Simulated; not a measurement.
Run report: Al$_{16}$HO, geometry relaxation (part 1 of 2)

The run: geometry relaxation of Al$_{16}$HO (slab, 18 atoms in the cell). Method and program: DFT PBE, scalar-relativistic, plane waves, PAW, PAW set soft_1, no spin polarisation.

The input holds or restrains some coordinates. It belongs to a series of runs on one base structure; here: start relaxed.

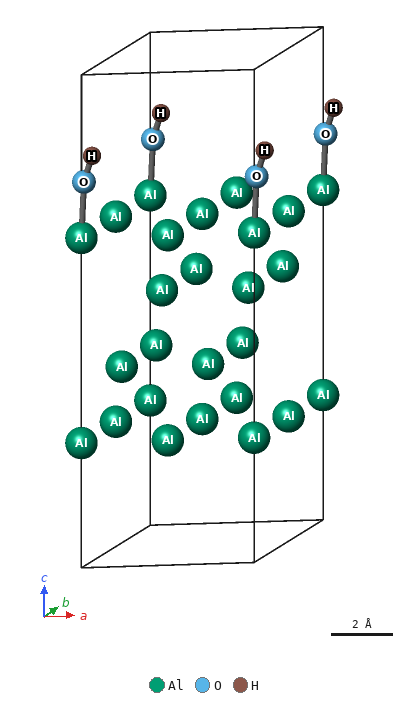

The input geometry (ball-and-stick view of the cell of the calculation, with the vacuum cut short, seen slightly off an axis). An atom can appear more than once, as a periodic image.

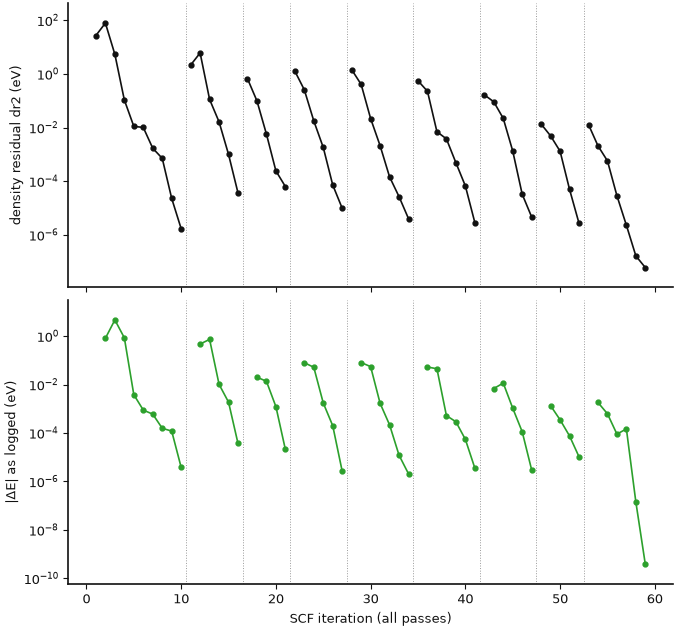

Convergence of the self-consistent field: density residual dr2 and size of the energy change against the SCF iteration. The dotted lines part the SCF passes of the relaxation: geometry steps, rejected trials and re-solves on a re-selected basis. The 9 passes take 5 to 10 iterations each, 59 in all.

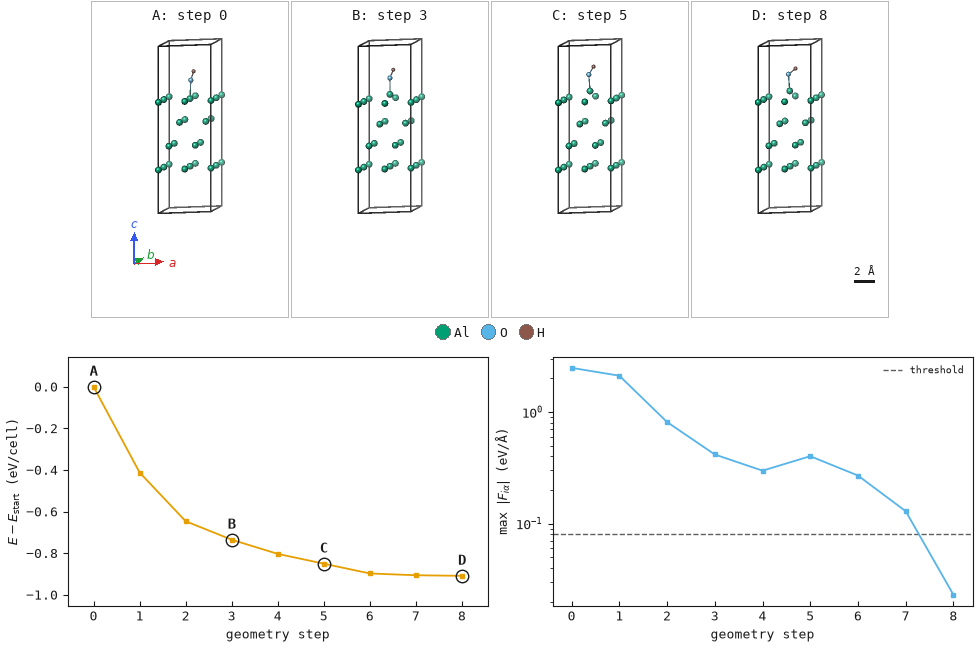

Frames of the restrained relaxation (ball-and-stick view of the cell of the calculation, with the vacuum cut short (origin shifted), seen slightly off an axis) above the curves, on which the letters mark them (the first geometry is step 0 here and step 1 in the log).

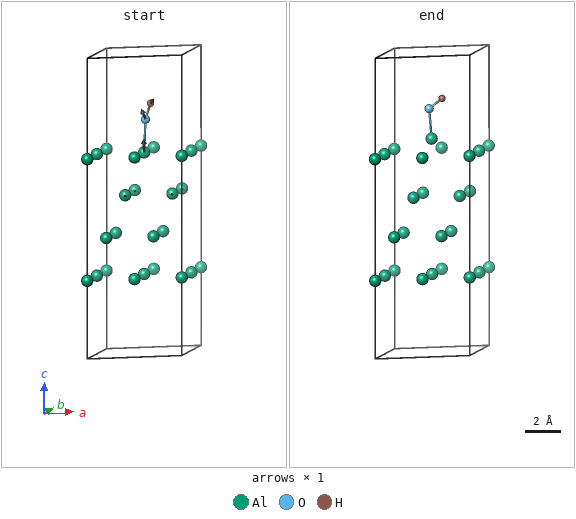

Before (left) and after (right) the restrained relaxation, at one scale (ball-and-stick view of the cell of the calculation, with the vacuum cut short (origin shifted), seen slightly off an axis). The black arrows give the displacements, at true length. The largest move is that of Al13, 0.79 Å. Largest moves by element: Al 0.79 Å, O 0.66 Å, H 0.36 Å. The lattice vectors keep their values. Distances before and after: Al13–O17 1.912 → 1.734 Å, O17–H18 0.977 → 0.967 Å. Among the angles that change: Al13–O17–H18 163.9° → 123.9°. Over 8 geometry steps the energy falls by 0.909 eV per cell of the calculation. Largest force component left free by the constraints: 2.5 eV/Å at the start, 0.023 eV/Å at the end. (Atoms are counted from 1 in the order of the input.)

These pictures come from the run below.

**The input**
```yaml
crystal:
  lattice:
    - [5.727565, 0.0, 0.0]
    - [2.863782, 4.960217, 0.0]
    - [0.0, 0.0, 18.014806]
  atoms:
    - { symbol: Al, position: [0.0, 0.0, 0.0555099] }
    - { symbol: Al, position: [0.5, 0.0, 0.0555099] }
    - { symbol: Al, position: [0.0, 0.5, 0.0555099] }
    - { symbol: Al, position: [0.5, 0.5, 0.0555099] }
    - { symbol: Al, position: [0.1666667, 0.1666667, 0.1853069] }
    - { symbol: Al, position: [0.6666667, 0.1666667, 0.1853069] }
    - { symbol: Al, position: [0.1666667, 0.6666667, 0.1853069] }
    - { symbol: Al, position: [0.6666667, 0.6666667, 0.1853069] }
    - { symbol: Al, position: [-0.1666667, 0.3333333, 0.315104] }
    - { symbol: Al, position: [0.3333333, 0.3333333, 0.315104] }
    - { symbol: Al, position: [-0.1666667, 0.8333333, 0.315104] }
    - { symbol: Al, position: [0.3333333, 0.8333333, 0.315104] }
    - { symbol: Al, position: [0.0, 0.0, 0.444901] }
    - { symbol: Al, position: [0.5, 0.0, 0.444901] }
    - { symbol: Al, position: [0.0, 0.5, 0.444901] }
    - { symbol: Al, position: [0.5, 0.5, 0.444901] }
    - { symbol: O, position: [0.0135393, 0.00242, 0.5509249] }
    - { symbol: H, position: [0.0738499, -0.0316671, 0.6025491] }
basis:
  ecutwfc: 420.0
kpoints:
  mp_grid: { grid: [2, 2, 1] }
hamiltonian:
  xc: pbe
  pseudopotentials: { kind: paw, paw: { folder: soft_1 } }
scf:
  occupations: { method: fermi_dirac, width: 0.15 }
  lower_state_search: "off"
relax:
  f_tol: 0.08
  max_steps: 25
  adjacent_minimum: "off"
  constraints: [{ sites: [0, 1, 2, 3] }]
```

Run as:
```bash
dft run input.yaml --threads 1 --pin off --max-ram 3072MiB --backend cpu --events-out ev --progress --plain --runs-dir out
```

**What the program printed**
```
band count auto-derived: 48 (N_el = 55.0; filled up to band 28; 46 by the electrons, moments and atoms)
Engine: dft, x86_64-unknown-linux-gnu
Pseudopotentials: kind: paw
Pseudopotential: Al, paw, valence charge 3, recommended cutoff 420 eV (normal), [file]
Pseudopotential: O, paw, valence charge 6, recommended cutoff 420 eV (normal), [file]
Pseudopotential: H, paw, valence charge 1, recommended cutoff 420 eV (normal), [file]
Functional definition: PBE
  parameter kappa = 0.804
  parameter beta = 0.06672455060314922
  exchange = pbe_x(kappa = kappa, mu = beta*pi^2/3)
  correlation = pbe_c(beta = beta)
Crystal: 18 atoms, lattice volume = 511.800 Å³
Basis set: ecut = 420 eV, 10105 PW (Γ), exchange–correlation on 80×80×250 points (8 copies of the dense FFT grid, shifted against one another)
Bands: 48, of which v1, the nominal top of the filled ones, is band 28 counted from 1 (27 counted from 0)
Symmetry: 1 space group operations
Space group: P1 (ITA 1), of the structure as read, at distance tolerance 8.0e-5 Å
k-points: 4
Non-local potential: Al, projectors of the file, l = 0: 2, l = 1: 2, l = 2: 1
Non-local potential: O, projectors of the file, l = 0: 2, l = 1: 2, l = 2: 1
Non-local potential: H, projectors of the file, l = 0: 2, l = 1: 1
PAW form: soft (Blöchl's): semilocal exchange-correlation on the pseudo side does not see the compensation charge
PAW one-centre angular grid: Al, 110 points (default); XC on 64 Gauss nodes
PAW one-centre angular grid: O, 110 points (default); XC on 64 Gauss nodes
PAW one-centre angular grid: H, 110 points (default); XC on 64 Gauss nodes
Initial density: superposition of atomic densities (neutral atoms: chi_scale 0, normalization atom)
Initial wavefunctions: pseudopotential atomic-orbital guess
Functional: x = pbe(κ = 0.804, μ = 0.2195149727645171), c = pbe(β = 0.06672455060314922)
SCF iter   1: F=—  HF=-9183.625323 eV  |F-HF|=—  |Δ(HF+E_count)|=         —  Δρ=4.25e-2  dr2=2.70e1  ethr=3.10e-3  ⟨swp⟩=10.2  Hψ=1183  notcnv=0
preconditioner: auto → LDOS  [metal: Δε(μ)=0.204 eV  Ē_g=7.239 eV  σ=0.150 eV  W_gap=0.32  n_scr=52 (ndim 8)  ℏωp=11.9 eV  f_vac=0.296  D(μ)=10.81/eV (n_scr^D=64)  β→1.0]
SCF iter   2: F=—  HF=-9184.439763 eV  |F-HF|=—  |Δ(HF+E_count)|=   8.14e-1  Δρ=9.77e-2  dr2=7.87e1  ethr=3.10e-3  ⟨swp⟩=9.8  Hψ=949  notcnv=0  defer=6  recentre
SCF iter   3: F=—  HF=-9179.783176 eV  |F-HF|=—  |Δ(HF+E_count)|=    4.66e0  Δρ=1.77e-2  dr2=5.37e0  ethr=3.10e-3  ⟨swp⟩=7.2  Hψ=700  notcnv=0  defer=1
SCF iter   4: F=—  HF=-9178.929680 eV  |F-HF|=—  |Δ(HF+E_count)|=   8.53e-1  Δρ=2.47e-3  dr2=1.07e-1  ethr=3.10e-3  ⟨swp⟩=6.2  Hψ=476  notcnv=0  defer=2
SCF iter   5: F=—  HF=-9178.925863 eV  |F-HF|=—  |Δ(HF+E_count)|=   3.82e-3  Δρ=8.63e-4  dr2=1.11e-2  ethr=1.95e-4  ⟨swp⟩=3.0  Hψ=297  notcnv=0  defer=2
SCF iter   6: F=—  HF=-9178.924979 eV  |F-HF|=—  |Δ(HF+E_count)|=   8.84e-4  Δρ=5.86e-4  dr2=1.01e-2  ethr=2.01e-5  ⟨swp⟩=2.0  Hψ=301  notcnv=0  defer=1
SCF iter   7: F=—  HF=-9178.924379 eV  |F-HF|=—  |Δ(HF+E_count)|=   6.00e-4  Δρ=3.02e-4  dr2=1.69e-3  ethr=1.84e-5  ⟨swp⟩=1.2  Hψ=192  notcnv=0  defer=1
SCF iter   8: F=—  HF=-9178.924222 eV  |F-HF|=—  |Δ(HF+E_count)|=   1.57e-4  Δρ=2.11e-4  dr2=7.14e-4  ethr=3.08e-6  ⟨swp⟩=1.8  Hψ=227  notcnv=0  defer=1
SCF iter   9: F=—  HF=-9178.924101 eV  |F-HF|=—  |Δ(HF+E_count)|=   1.20e-4  Δρ=4.72e-5  dr2=2.28e-5  ethr=1.30e-6  ⟨swp⟩=2.0  Hψ=229  notcnv=0  defer=1
SCF iter  10: F=-9178.924096 eV  HF=-9178.924097 eV  |F-HF|=1.28e-6  |Δ(HF+E_count)|=   3.79e-6  Δρ=9.37e-6  dr2=1.69e-6  ethr=4.15e-8  ⟨swp⟩=4.0  Hψ=553  notcnv=0
SCF 1 converged in 10 iterations: F = -9178.924096 eV  dr2 = 1.69e-6
  greatest PAW one-centre occupation: 0.856 electrons in one spin orbital (limit 2), on the O atom at site 16 (counted from 0), in its partial waves of l = 0
relax step   1: F+E_penalty+E_count = -9178.92409616 eV  Δ(F+E_penalty+E_count) = +0.000e0 eV  max|allowed force component| = 2.488e0 eV/Å  Δτ_max = 0.0000 Å  (10 SCF iters, dr2 threshold 1.00e-4 eV, accepted)
Initial density: handed on by an earlier stage of this run
Initial wavefunctions: those handed on with the density
SCF iter   1: F=—  HF=-9179.611194 eV  |F-HF|=—  |Δ(HF+E_count)|=         —  Δρ=7.23e-3  dr2=2.14e0  ethr=3.10e-3  ⟨swp⟩=6.8  Hψ=680  notcnv=0
preconditioner: auto → LDOS  [metal: Δε(μ)=0.164 eV  Ē_g=6.796 eV  σ=0.150 eV  W_gap=0.26  n_scr=52 (ndim 8)  ℏωp=11.9 eV  f_vac=0.332  D(μ)=7.41/eV (n_scr^D=38)  β→1.0]
SCF iter   2: F=—  HF=-9180.082162 eV  |F-HF|=—  |Δ(HF+E_count)|=   4.71e-1  Δρ=1.18e-2  dr2=6.05e0  ethr=3.10e-3  ⟨swp⟩=3.0  Hψ=444  notcnv=0  defer=1  recentre
SCF iter   3: F=—  HF=-9179.348359 eV  |F-HF|=—  |Δ(HF+E_count)|=   7.34e-1  Δρ=1.55e-3  dr2=1.12e-1  ethr=3.10e-3  ⟨swp⟩=3.0  Hψ=361  notcnv=0  defer=1
SCF iter   4: F=—  HF=-9179.338189 eV  |F-HF|=—  |Δ(HF+E_count)|=   1.02e-2  Δρ=5.84e-4  dr2=1.63e-2  ethr=2.03e-4  ⟨swp⟩=2.2  Hψ=297  notcnv=0  defer=1
SCF iter   5: F=—  HF=-9179.336304 eV  |F-HF|=—  |Δ(HF+E_count)|=   1.88e-3  Δρ=2.30e-4  dr2=1.00e-3  ethr=2.97e-5  ⟨swp⟩=1.5  Hψ=252  notcnv=0  defer=1
SCF iter   6: F=-9179.336246 eV  HF=-9179.336267 eV  |F-HF|=2.17e-5  |Δ(HF+E_count)|=   3.69e-5  Δρ=5.84e-5  dr2=3.64e-5  ethr=1.82e-7  ⟨swp⟩=3.5  Hψ=803  notcnv=0
SCF 2 converged in 6 iterations: F = -9179.336246 eV  dr2 = 3.64e-5
  greatest PAW one-centre occupation: 0.857 electrons in one spin orbital (limit 2), on the O atom at site 16 (counted from 0), in its partial waves of l = 0
relax step   2: F+E_penalty+E_count = -9179.33624551 eV  Δ(F+E_penalty+E_count) = -4.121e-1 eV  max|allowed force component| = 2.115e0 eV/Å  Δτ_max = 0.1914 Å  (6 SCF iters, dr2 threshold 1.00e-4 eV, accepted)
iter 1 solved again at ethr=1.21e-3 eV; its pass at ethr=3.10e-3 eV (dr2=6.66e-1 eV) is discarded
SCF iter   1: F=—  HF=-9179.605376 eV  |F-HF|=—  |Δ(HF+E_count)|=         —  Δρ=4.67e-3  dr2=6.63e-1  ethr=1.21e-3  ⟨swp⟩=1.0  Hψ=885  notcnv=0
preconditioner: auto → LDOS  [metal: Δε(μ)=0.236 eV  Ē_g=6.841 eV  σ=0.150 eV  W_gap=0.36  n_scr=52 (ndim 8)  ℏωp=11.9 eV  f_vac=0.328  D(μ)=8.38/eV (n_scr^D=50)  β→1.0]
SCF iter   2: F=—  HF=-9179.585295 eV  |F-HF|=—  |Δ(HF+E_count)|=   2.01e-2  Δρ=3.75e-3  dr2=9.84e-2  ethr=1.21e-3  ⟨swp⟩=2.0  Hψ=362  notcnv=0
SCF iter   3: F=—  HF=-9179.571591 eV  |F-HF|=—  |Δ(HF+E_count)|=   1.37e-2  Δρ=1.14e-3  dr2=5.72e-3  ethr=1.79e-4  ⟨swp⟩=2.0  Hψ=364  notcnv=0  defer=1
SCF iter   4: F=—  HF=-9179.570363 eV  |F-HF|=—  |Δ(HF+E_count)|=   1.23e-3  Δρ=1.14e-4  dr2=2.42e-4  ethr=1.04e-5  ⟨swp⟩=2.0  Hψ=295  notcnv=0  defer=1
SCF iter   5: F=-9179.570333 eV  HF=-9179.570384 eV  |F-HF|=5.06e-5  |Δ(HF+E_count)|=   2.09e-5  Δρ=4.96e-5  dr2=6.31e-5  ethr=1.82e-7  ⟨swp⟩=3.0  Hψ=694  notcnv=0
SCF 3 converged in 5 iterations: F = -9179.570333 eV  dr2 = 6.31e-5
  greatest PAW one-centre occupation: 0.860 electrons in one spin orbital (limit 2), on the O atom at site 16 (counted from 0), in its partial waves of l = 0
relax step   3: F+E_penalty+E_count = -9179.57033337 eV  Δ(F+E_penalty+E_count) = -2.341e-1 eV  max|allowed force component| = 8.132e-1 eV/Å  Δτ_max = 0.1945 Å  (5 SCF iters, dr2 threshold 1.00e-4 eV, accepted)
iter 1 solved again at ethr=2.32e-3 eV; its pass at ethr=3.10e-3 eV (dr2=1.28e0 eV) is discarded
SCF iter   1: F=—  HF=-9179.792686 eV  |F-HF|=—  |Δ(HF+E_count)|=         —  Δρ=1.19e-2  dr2=1.27e0  ethr=2.32e-3  ⟨swp⟩=1.0  Hψ=967  notcnv=0  defer=1
preconditioner: auto → LDOS  [metal: Δε(μ)=0.256 eV  Ē_g=6.839 eV  σ=0.150 eV  W_gap=0.40  n_scr=52 (ndim 8)  ℏωp=11.9 eV  f_vac=0.323  D(μ)=8.61/eV (n_scr^D=52)  β→1.0]
SCF iter   2: F=—  HF=-9179.712832 eV  |F-HF|=—  |Δ(HF+E_count)|=   7.99e-2  Δρ=5.21e-3  dr2=2.55e-1  ethr=2.31e-3  ⟨swp⟩=4.0  Hψ=404  notcnv=0  defer=1
SCF iter   3: F=—  HF=-9179.661104 eV  |F-HF|=—  |Δ(HF+E_count)|=   5.17e-2  Δρ=1.07e-3  dr2=1.77e-2  ethr=4.64e-4  ⟨swp⟩=2.0  Hψ=405  notcnv=0  defer=1
SCF iter   4: F=—  HF=-9179.659372 eV  |F-HF|=—  |Δ(HF+E_count)|=   1.73e-3  Δρ=2.75e-4  dr2=1.81e-3  ethr=3.21e-5  ⟨swp⟩=2.0  Hψ=285  notcnv=0  defer=1
SCF iter   5: F=—  HF=-9179.659172 eV  |F-HF|=—  |Δ(HF+E_count)|=   2.00e-4  Δρ=9.65e-5  dr2=7.23e-5  ethr=3.30e-6  ⟨swp⟩=3.0  Hψ=282  notcnv=0  defer=1
SCF iter   6: F=-9179.659163 eV  HF=-9179.659169 eV  |F-HF|=6.05e-6  |Δ(HF+E_count)|=   2.63e-6  Δρ=2.70e-5  dr2=9.78e-6  ethr=1.31e-7  ⟨swp⟩=4.8  Hψ=553  notcnv=0
SCF 4 converged in 6 iterations: F = -9179.659163 eV  dr2 = 9.78e-6
  greatest PAW one-centre occupation: 0.859 electrons in one spin orbital (limit 2), on the O atom at site 16 (counted from 0), in its partial waves of l = 0
relax step   4: F+E_penalty+E_count = -9179.65916326 eV  Δ(F+E_penalty+E_count) = -8.883e-2 eV  max|allowed force component| = 4.162e-1 eV/Å  Δτ_max = 0.1948 Å  (6 SCF iters, dr2 threshold 9.78e-5 eV, accepted)
iter 1 solved again at ethr=2.63e-3 eV; its pass at ethr=3.10e-3 eV (dr2=1.44e0 eV) is discarded
SCF iter   1: F=—  HF=-9179.865201 eV  |F-HF|=—  |Δ(HF+E_count)|=         —  Δρ=1.16e-2  dr2=1.44e0  ethr=2.63e-3  ⟨swp⟩=1.0  Hψ=946  notcnv=0
preconditioner: auto → LDOS  [metal: Δε(μ)=0.210 eV  Ē_g=6.800 eV  σ=0.150 eV  W_gap=0.32  n_scr=52 (ndim 8)  ℏωp=11.9 eV  f_vac=0.315  D(μ)=7.99/eV (n_scr^D=50)  β→1.0]
SCF iter   2: F=—  HF=-9179.784297 eV  |F-HF|=—  |Δ(HF+E_count)|=   8.09e-2  Δρ=5.02e-3  dr2=4.06e-1  ethr=2.62e-3  ⟨swp⟩=3.8  Hψ=408  notcnv=0
SCF iter   3: F=—  HF=-9179.729151 eV  |F-HF|=—  |Δ(HF+E_count)|=   5.51e-2  Δρ=9.78e-4  dr2=2.16e-2  ethr=7.38e-4  ⟨swp⟩=2.0  Hψ=396  notcnv=0  defer=1
SCF iter   4: F=—  HF=-9179.727474 eV  |F-HF|=—  |Δ(HF+E_count)|=   1.68e-3  Δρ=3.02e-4  dr2=2.11e-3  ethr=3.93e-5  ⟨swp⟩=2.2  Hψ=280  notcnv=0  defer=1
SCF iter   5: F=—  HF=-9179.727257 eV  |F-HF|=—  |Δ(HF+E_count)|=   2.17e-4  Δρ=1.22e-4  dr2=1.45e-4  ethr=3.84e-6  ⟨swp⟩=2.0  Hψ=224  notcnv=0  defer=1
SCF iter   6: F=—  HF=-9179.727245 eV  |F-HF|=—  |Δ(HF+E_count)|=   1.21e-5  Δρ=3.43e-5  dr2=2.65e-5  ethr=2.64e-7  ⟨swp⟩=2.0  Hψ=325  notcnv=0  defer=1
SCF iter   7: F=-9179.727239 eV  HF=-9179.727243 eV  |F-HF|=3.57e-6  |Δ(HF+E_count)|=   2.06e-6  Δρ=1.12e-5  dr2=4.01e-6  ethr=4.66e-8  ⟨swp⟩=4.0  Hψ=550  notcnv=0
SCF 5 converged in 7 iterations: F = -9179.727239 eV  dr2 = 4.01e-6
relax step   5: F+E_penalty+E_count = -9179.72723898 eV  Δ(F+E_penalty+E_count) = -6.808e-2 eV  max|allowed force component| = 2.981e-1 eV/Å  Δτ_max = 0.1954 Å  (7 SCF iters, dr2 threshold 2.56e-5 eV, accepted)
iter 1 solved again at ethr=1.01e-3 eV; its pass at ethr=3.10e-3 eV (dr2=5.57e-1 eV) is discarded
```

A run of the PBE relaxation behind this (18 atoms in its input) needed 48 s on one thread of Intel Xeon Platinum 8488C (Sapphire Rapids), with a peak memory of 0.65 GiB. The host was shared with other jobs. The program was a development build.
